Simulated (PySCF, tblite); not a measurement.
# C₅H₉BCl₂S: geometry, infrared bands and NMR shifts

Wanted: the infrared bands and NMR shifts of C₅H₉BCl₂S (`C/C=C(\SCC)B(Cl)Cl`), by calculation.

The runs use tblite 0.8.0 and PySCF 2.14.0, with density-fitted response routines of our own; the level of theory stands in each step. All values are computed, except where a source is named. Atoms are numbered from 0 throughout.

### 1 The molecule as given

18 atoms, charge 0, multiplicity 1; geometry from: force field or distance geometry start.

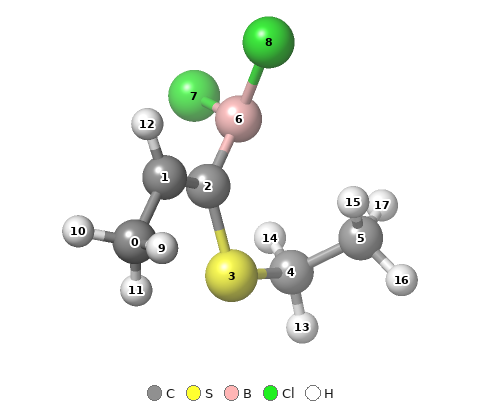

The starting geometry (carbon grey, sulfur yellow, boron pink, chlorine green, hydrogen white), atoms numbered.

### 2 Optimising the geometry with GFN2-xTB

Job settings and geometry (Å):

```
{"job": {"kind": "relax", "xc": "GFN2-xTB", "basis": "xTB"}, "charge": 0, "multiplicity": 1}
C      2.821900    -0.347300    -0.930400
C      1.922200     0.681100    -0.279000
C      0.653100     0.396700    -0.014900
S      0.056200    -1.208800    -0.510600
C     -1.698000    -1.332000    -0.045600
C     -2.446300    -0.334700    -0.923700
B     -0.267700     1.472000     0.664700
Cl    -0.564500     1.258700     2.479200
Cl    -0.118200     3.216600     0.075900
H      2.995200    -0.081400    -1.988600
H      3.806400    -0.308500    -0.443600
H      2.435400    -1.369200    -0.792500
H      2.368200     1.645200     0.003500
H     -2.085200    -2.372100    -0.223700
H     -1.863000    -1.036400     1.003300
H     -1.832600     0.506300    -1.248600
H     -2.921800    -0.858500    -1.791200
H     -3.270100     0.078500    -0.310600
```

On the command line:

```bash
$ OMP_NUM_THREADS=1 python probes_run.py task.json out
```

This one command runs all jobs of the session in turn.

The log of the run:

```text
step      E/eV     max force
  0    -785.88109    2.150
  1    -786.13991    1.689
  2    -786.39613    1.034
  3    -786.46324    0.843
  4    -786.50530    0.544
  5    -786.52845    0.403
  6    -786.54251    0.308
  7    -786.55374    0.315
  8    -786.56464    0.311
  9    -786.57497    0.224
 10    -786.58610    0.244
 11    -786.59872    0.267
 12    -786.61235    0.277
 13    -786.62445    0.248
 14    -786.63336    0.235
 15    -786.64074    0.220
 16    -786.64810    0.239
 17    -786.65443    0.192
 18    -786.65912    0.192
 19    -786.66258    0.157
 20    -786.66537    0.146
 21    -786.66805    0.122
 22    -786.67073    0.116
 23    -786.67312    0.098
 24    -786.67524    0.128
 25    -786.67733    0.120
 26    -786.67949    0.107
 27    -786.68156    0.096
 28    -786.68337    0.123
 29    -786.68508    0.130
 30    -786.68705    0.115
 31    -786.68945    0.151
 32    -786.69217    0.147
 33    -786.69506    0.168
 34    -786.69824    0.172
 35    -786.70212    0.153
 36    -786.70652    0.156
 37    -786.71019    0.195
 38    -786.71276    0.213
 39    -786.71492    0.193
 40    -786.71673    0.219
 41    -786.72048    0.215
 42    -786.72496    0.131
 43    -786.72910    0.118
 44    -786.73067    0.125
 45    -786.73421    0.146
 46    -786.73747    0.140
 47    -786.74052    0.135
 48    -786.74276    0.116
 49    -786.74439    0.194
 50    -786.74718    0.227
 51    -786.74944    0.153
 52    -786.75230    0.094
 53    -786.75307    0.098
 54    -786.75551    0.087
 55    -786.75735    0.085
 56    -786.75860    0.084
 57    -786.75957    0.073
 58    -786.76059    0.064
 59    -786.76151    0.053
 60    -786.76218    0.070
 61    -786.76261    0.038
 62    -786.76295    0.054
 63    -786.76331    0.050
 64    -786.76386    0.092
 65    -786.76458    0.112
 66    -786.76568    0.100
 67    -786.76699    0.067
 68    -786.76820    0.084
 69    -786.76914    0.087
 70    -786.76994    0.086
 71    -786.77079    0.079
 72    -786.77176    0.065
 73    -786.77314    0.066
 74    -786.77390    0.076
 75    -786.77520    0.067
 76    -786.77612    0.067
 77    -786.77668    0.044
 78    -786.77701    0.070
 79    -786.77745    0.049
 80    -786.77844    0.061
 81    -786.77967    0.083
 82    -786.78085    0.103
 83    -786.78210    0.100
 84    -786.78333    0.088
 85    -786.78447    0.075
 86    -786.78537    0.071
 87    -786.78602    0.082
 88    -786.78659    0.075
 89    -786.78707    0.048
 90    -786.78754    0.049
 91    -786.78806    0.048
 92    -786.78853    0.046
 93    -786.78900    0.043
 94    -786.78958    0.048
 95    -786.79012    0.058
 96    -786.79049    0.056
 97    -786.79081    0.052
 98    -786.79116    0.040
 99    -786.79150    0.052
100    -786.79181    0.039
101    -786.79212    0.035
102    -786.79246    0.041
103    -786.79271    0.036
104    -786.79297    0.030
105    -786.79316    0.027
106    -786.79331    0.028
107    -786.79345    0.029
108    -786.79360    0.039
109    -786.79380    0.049
110    -786.79410    0.057
111    -786.79448    0.044
112    -786.79489    0.051
113    -786.79534    0.052
114    -786.79589    0.065
115    -786.79658    0.075
116    -786.79727    0.048
117    -786.79774    0.044
118    -786.79799    0.042
119    -786.79818    0.037
120    -786.79837    0.052
121    -786.79864    0.037
122    -786.79901    0.026
123    -786.79915    0.019
124    -786.79920    0.013
125    -786.79924    0.015
126    -786.79928    0.013
127    -786.79931    0.015
128    -786.79934    0.017
129    -786.79940    0.018
130    -786.79949    0.021
131    -786.79964    0.029
132    -786.79982    0.035
133    -786.79998    0.033
134    -786.80010    0.023
135    -786.80018    0.020
136    -786.80025    0.019
137    -786.80032    0.026
138    -786.80039    0.027
139    -786.80046    0.019
140    -786.80052    0.013
141    -786.80056    0.015
142    -786.80058    0.009
```

The steps of the relaxation: (not every step is listed)

```csv
step,energy from step 0 (eV),largest force (eV/Å)
0,0.0000,2.1496
1,-0.2588,1.6890
2,-0.5150,1.0342
3,-0.5822,0.8433
4,-0.6242,0.5438
5,-0.6474,0.4035
6,-0.6614,0.3082
7,-0.6726,0.3147
8,-0.6836,0.3113
20,-0.7843,0.1457
32,-0.8111,0.1469
44,-0.8496,0.1245
56,-0.8775,0.0838
68,-0.8871,0.0837
80,-0.8974,0.0615
92,-0.9074,0.0458
104,-0.9119,0.0295
116,-0.9162,0.0484
128,-0.9183,0.0168
137,-0.9192,0.0264
138,-0.9193,0.0271
139,-0.9194,0.0193
140,-0.9194,0.0135
141,-0.9195,0.0146
142,-0.9195,0.0090
```

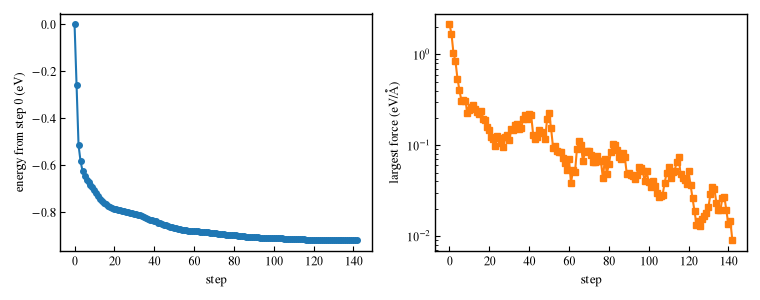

Energy and force, step by step.

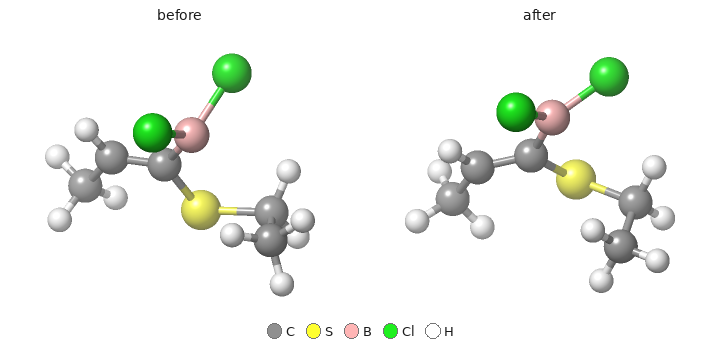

The geometry before (left) and after (right).

Close pairs (by a distance rule), those that changed most:

```
  bond  before (Å)  after (Å)  change (Å)
B6–Cl7       1.851      1.722      -0.128
B6–Cl8       1.847      1.729      -0.118
C4–H13       1.124      1.090      -0.034
 C0–C1       1.514      1.482      -0.032
C5–H16       1.119      1.088      -0.032
 C1–C2       1.327      1.348      +0.021
 C2–B6       1.570      1.549      -0.021
C5–H17       1.107      1.088      -0.019
```

The final coordinates are the input of the step that follows.

### 3 Harmonic vibrations with GFN2-xTB

Job settings and geometry (Å):

```
{"job": {"kind": "ir", "xc": "GFN2-xTB", "basis": "xTB"}, "charge": 0, "multiplicity": 1}
C      2.565329    -0.328462    -1.192341
C      1.754471     0.674708    -0.462630
C      0.642054     0.414043     0.252982
S      0.100427    -1.286846     0.355031
C     -1.714363    -1.137098     0.194476
C     -2.116527    -0.466384    -1.103764
B     -0.055613     1.516028     1.089546
Cl    -0.924054     1.187559     2.540349
Cl     0.101208     3.171855     0.615989
H      3.027203     0.117974    -2.069672
H      3.360797    -0.699814    -0.545302
H      1.950902    -1.179932    -1.477715
H      2.118471     1.694041    -0.481879
H     -2.060980    -2.169625     0.227282
H     -2.098613    -0.604088     1.061858
H     -1.755362     0.560744    -1.133784
H     -1.702901    -1.003183    -1.954672
H     -3.201209    -0.455204    -1.192171
```

The log of the run:

```text
mode    cm-1     km/mol
  1      23.4      1.81
  2      35.6      0.33
  3      68.5      1.69
  4     103.2      1.81
  5     115.0      1.13
  6     149.6      2.40
  7     183.5      0.68
  8     196.8      0.45
  9     237.7      0.92
 10     248.3      3.26
 11     284.7      1.37
 12     343.9      2.18
 13     362.5      7.57
 14     393.6      2.71
 15     516.2     17.65
 16     543.3      4.29
 17     678.8      2.97
 18     714.9     47.82
 19     757.3     57.27
 20     786.0     12.37
 21     796.7     13.91
 22     976.7     78.82
 23    1013.5      9.57
 24    1015.2      1.97
 25    1025.0      1.56
 26    1081.8      2.77
 27    1115.2     98.50
 28    1124.2     29.89
 29    1222.2      4.90
 30    1250.5      7.96
 31    1272.6     18.97
 32    1389.8     17.81
 33    1406.7      5.69
 34    1443.7     10.57
 35    1445.2     13.18
 36    1460.2      9.12
 37    1487.5      5.04
 38    1495.7      0.79
 39    1586.0    170.88
 40    2991.5      5.94
 41    3001.5      3.07
 42    3008.6      7.82
 43    3023.2     37.39
 44    3027.4     19.05
 45    3029.2      2.24
 46    3037.8     13.49
 47    3040.9     13.98
 48    3053.3     31.03
```

The strongest bands and the atoms that carry them (share of the mass-weighted mode):

| cm⁻¹ | km/mol | atoms |
| --- | --- | --- |
| 715 | 47.8 | B6 48 %, C2 24 %, S3 10 % |
| 757 | 57.3 | B6 59 %, H12 15 % |
| 977 | 78.8 | H9 20 %, C0 16 %, C2 14 %, H11 14 % |
| 1115 | 98.5 | C2 36 %, B6 32 %, C0 12 %, C1 11 % |
| 1124 | 29.9 | C1 35 %, H11 24 %, C0 20 %, C2 11 % |
| 1586 | 170.9 | C1 54 %, C2 37 % |
| 3023 | 37.4 | H15 66 %, H17 17 % |
| 3053 | 31.0 | H12 76 % |

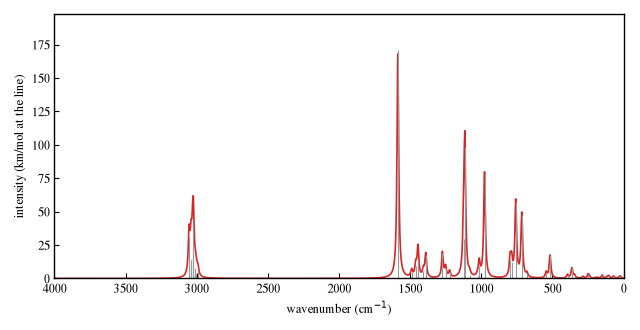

The infrared spectrum from these modes, unscaled. Lines are broadened to a width of 14 cm⁻¹ (Lorentzian).

### 4 Shielding tensors: PBE0/pcSseg-1

The job, as its differences from that of step 3:

```diff
@@ -1,2 +1,2 @@
-{"job": {"kind": "ir", "xc": "GFN2-xTB", "basis": "xTB"}, "charge": 0, "multiplicity": 1}
+{"job": {"kind": "nmr", "xc": "PBE0", "basis": "pcSseg-1"}, "charge": 0, "multiplicity": 1}
 C      2.565329    -0.328462    -1.192341
```

With the program's defaults for keys left out, this is: GIAO PBE0/pcSseg-1 NMR shielding, non-relativistic, gas phase.

The log of the run:

```text
coarse grid: 16968 points
cycle   1  E = -1538.5705767885  dE =  1.058e+00  |g| = 3.964e-01  |ddm| = 3.927e+00
cycle   2  E = -1538.5683959323  dE =  2.181e-03  |g| = 4.254e-01  |ddm| = 7.529e-01
cycle   3  E = -1538.6129368003  dE = -4.454e-02  |g| = 7.466e-02  |ddm| = 4.056e-01
cycle   4  E = -1538.6139752073  dE = -1.038e-03  |g| = 4.598e-02  |ddm| = 1.260e-01
cycle   5  E = -1538.6145037904  dE = -5.286e-04  |g| = 9.341e-03  |ddm| = 4.711e-02
cycle   6  E = -1538.6145245705  dE = -2.078e-05  |g| = 2.010e-03  |ddm| = 1.156e-02
cycle   7  E = -1538.6145254425  dE = -8.721e-07  |g| = 6.711e-04  |ddm| = 2.112e-03
final grid: 150840 points
cycle   8  E = -1538.6673679724  dE = -4.629e-05  |g| = 9.681e-03  |ddm| = 3.370e-02
cycle   9  E = -1538.6673541015  dE =  1.387e-05  |g| = 1.184e-02  |ddm| = 2.075e-02
cycle  10  E = -1538.6673904210  dE = -3.632e-05  |g| = 1.239e-03  |ddm| = 1.356e-02
cycle  11  E = -1538.6673907566  dE = -3.356e-07  |g| = 3.390e-04  |ddm| = 1.981e-03
cycle  12  E = -1538.6673907849  dE = -2.832e-08  |g| = 9.364e-05  |ddm| = 4.118e-04
cycle  13  E = -1538.6673907868  dE = -1.874e-09  |g| = 3.941e-05  |ddm| = 1.229e-04
cycle  14  E = -1538.6673907871  dE = -3.647e-10  |g| = 1.230e-05  |ddm| = 4.631e-05
converged SCF energy = -1538.6673907871

GIAO shielding tensors (ppm)
atom      isotropic    diamagn.    paramagn.     s11        s22        s33       span
  0 C      165.804     248.941     -83.138    148.461    166.295    182.655     34.194
  1 C       22.175     255.350    -233.175    -95.275      6.829    154.971    250.246
  2 C       38.663     262.240    -223.577    -53.566     33.218    136.336    189.903
  3 S      447.001    1058.634    -611.633    279.751    472.907    588.344    308.593
  4 C      153.674     252.219     -98.545    138.227    149.833    172.961     34.734
  5 C      167.859     248.563     -80.704    150.546    166.757    186.273     35.727
  6 B       48.742     190.794    -142.051     24.121     35.758     86.348     62.227
  7 Cl     690.087    1148.109    -458.022    430.774    726.864    912.622    481.848
  8 Cl     708.673    1147.999    -439.325    438.692    775.867    911.461    472.770
  9 H       29.656      27.742       1.914     25.190     27.477     36.300     11.111
 10 H       29.873      27.974       1.899     25.628     27.137     36.854     11.226
 11 H       28.473      30.855      -2.382     23.136     30.286     31.995      8.859
 12 H       24.110      32.779      -8.669     20.519     21.890     29.920      9.401
 13 H       29.411      30.845      -1.435     24.175     27.162     36.895     12.719
 14 H       28.211      31.959      -3.748     22.594     28.546     33.492     10.898
 15 H       30.762      31.233      -0.471     25.534     32.240     34.511      8.977
 16 H       30.703      30.190       0.513     26.525     28.784     36.800     10.275
 17 H       30.481      28.095       2.386     25.744     26.920     38.780     13.036
```

Wall time 2 min (1 thread of Arm Neoverse N1, shared host); peak memory 1 GiB.

Shifts follow as δ = σ(reference) − σ, with reference shieldings (ppm) from runs at the same level and on the same kind of geometry: 1H TMS 31.72, 13C TMS 186.9, 11B BF3·OEt2 100.1, 33S CS2 504, 35Cl HCl 950. The references are single molecules in the gas phase. Atoms listed in one row are averaged.

```
        atoms                           environment  σ (ppm)  δ (ppm)  δ scaled to CDCl3
           C1                             alkene CH     22.2    164.7              158.9
           C2       fully substituted alkene carbon     38.7    148.3              138.4
           C4                   sp3 CH2 bonded to S    153.7     33.3               26.1
           C0                 allylic methyl carbon    165.8     21.1               18.7
           C5                         methyl carbon    167.9     19.1               16.7
          H12              hydrogen on an alkene CH    24.11     7.61               7.28
     H13, H14    hydrogen on an sp3 CH2 bonded to S    28.81     2.91               2.85
 H9, H10, H11  hydrogen on an allylic methyl carbon    29.33     2.38               2.35
H15, H16, H17           hydrogen on a methyl carbon    30.65     1.07               1.11
           S3                        sulfide sulfur      447       57                  –
           B6               boron bonded to C, 2 Cl     48.7     51.3                  –
     Cl7, Cl8                  chlorine bonded to B      699      250                  –
```

The scaled column applies a straight-line fit of computed shieldings to shifts measured in CDCl3, with any fitted terms for Cl, Br or S neighbours (root-mean-square error 0.16 ppm for H, 1.9 ppm for C).

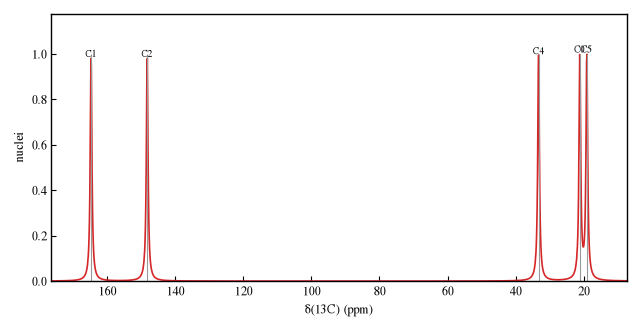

13C lines at the computed shifts, without couplings. Lines are broadened to a width of 0.58 ppm (Lorentzian).

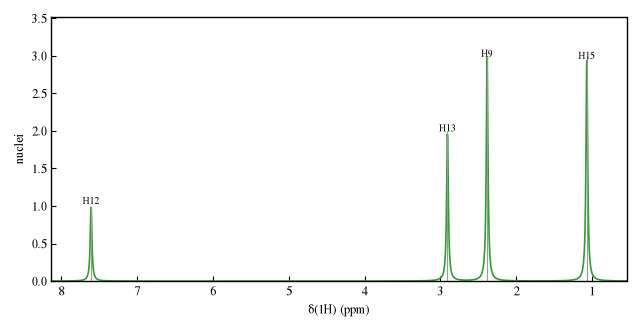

1H lines at the computed shifts, without couplings. Lines are broadened to a width of 0.03 ppm (Lorentzian).

The run also stored atomic charges by several schemes (e):

```
   atoms  Mulliken    IAO  Hirshfeld  ESP fit
      C0     -0.22  -0.44      -0.12    -0.41
      C1     -0.14  -0.07      -0.01     0.15
      C2     -0.49  -0.27      -0.11    -0.18
      S3      0.05   0.11       0.02    -0.21
      C4     -0.38  -0.33      -0.07    -0.04
      C5     -0.27  -0.42      -0.12    -0.15
      B6      0.55   0.10       0.14     0.20
Cl7, Cl8     -0.18  -0.04      -0.05    -0.11
```

Mulliken charges:

C0 -0.22; C1 -0.14; C2 -0.49; S3 0.05; C4 -0.38; C5 -0.27; B6 0.55; Cl7 -0.17; Cl8 -0.19; H9 0.13; H10 0.15; H11 0.15; H12 0.11; H13 0.16; H14 0.17; H15 0.14; H16 0.12; H17 0.12

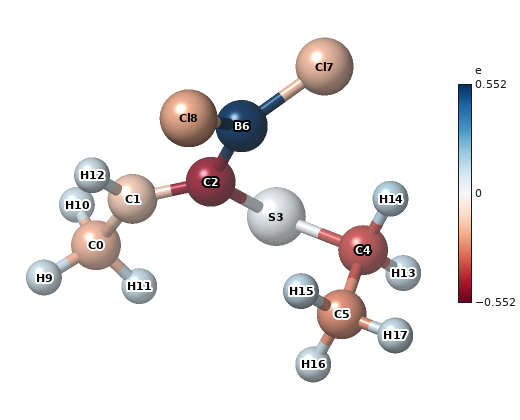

Mulliken charges, as colours on the atoms.

Mayer bond orders: C0–C1 1.09, C1–C2 1.78, C2–S3 1.06, S3–C4 1.00, C4–C5 1.03, C2–B6 0.96, B6–Cl7 1.16, B6–Cl8 1.13.

Orbitals, density, ELF and potential are computed afterwards from the orbital file.

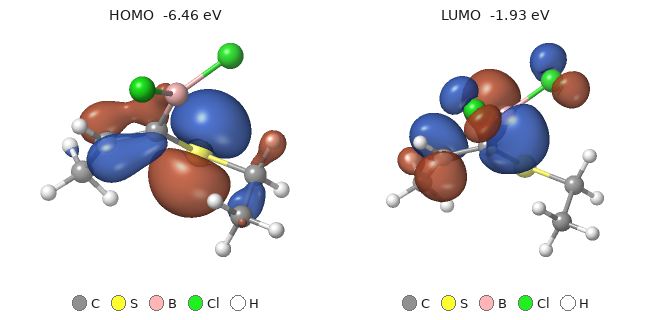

Frontier orbitals at PBE0/pcSseg-1; each surface holds 70 % of the orbital's density, blue and red mark the sign.

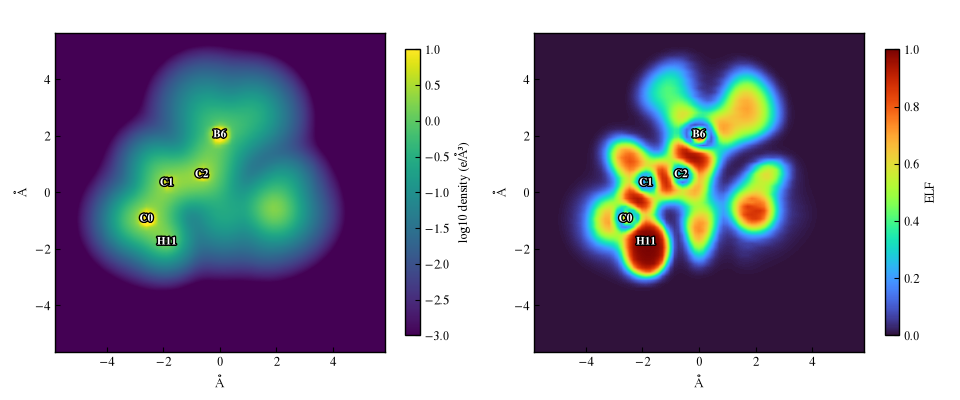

Density (left) and ELF (right) in a plane through or near 5 of the atoms.

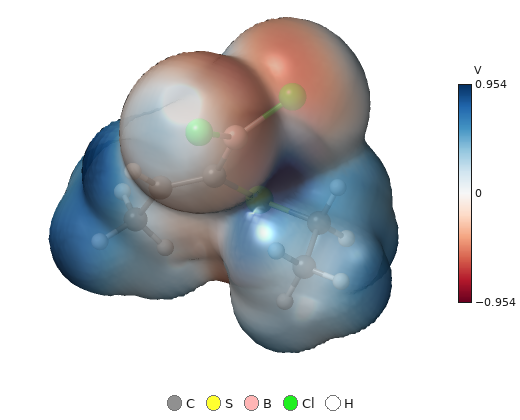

Electrostatic potential on the surface of density 0.002 e/bohr³; red is low, blue high. It runs from -0.95 V near S3 to 0.91 V near H15.

### 5 Summary of results

```
                                                                quantity                               value
                               strongest single infrared mode (GFN2-xTB)               1586 cm⁻¹, 171 km/mol
                                            zero-point energy (GFN2-xTB)                       82.3 kcal/mol
                                  13C shifts against TMS (PBE0/pcSseg-1)  164.7, 148.3, 33.3, 21.1, 19.1 ppm
  1H shifts against TMS (PBE0/pcSseg-1, means over atoms taken as alike)          7.61, 2.91, 2.38, 1.07 ppm
                                  33S shifts against CS2 (PBE0/pcSseg-1)                              57 ppm
                             11B shifts against BF3·OEt2 (PBE0/pcSseg-1)                            51.3 ppm
35Cl shifts against HCl (PBE0/pcSseg-1, means over atoms taken as alike)                             250 ppm
                                   surface potential, least and greatest                  -0.95 V and 0.91 V
```

**Reading.** Relaxing lowered the energy by 0.919 eV in 142 steps; the close pair that moved most is B6–Cl7, from 1.851 to 1.722 Å. All 48 modes are real, so the xTB geometry is a minimum. The strongest single mode, at 1586 cm⁻¹, moves mainly C1 and C2. Unscaled tight-binding wavenumbers are off by several per cent, some by more. Its intensities can rank the bands wrongly. The most deshielded hydrogen is H12 (hydrogen on an alkene CH), at 7.61 ppm: olefinic region. At PBE0/pcSseg-1: Shielding is most anisotropic at Cl7, Cl8 (span 477 ppm, paramagnetic term -449 ppm). At PBE0/pcSseg-1, counted by nearest atom on the grid, the HOMO lies on S3 62 %; C1 12 %, the LUMO on B6 37 %; C1 22 %.
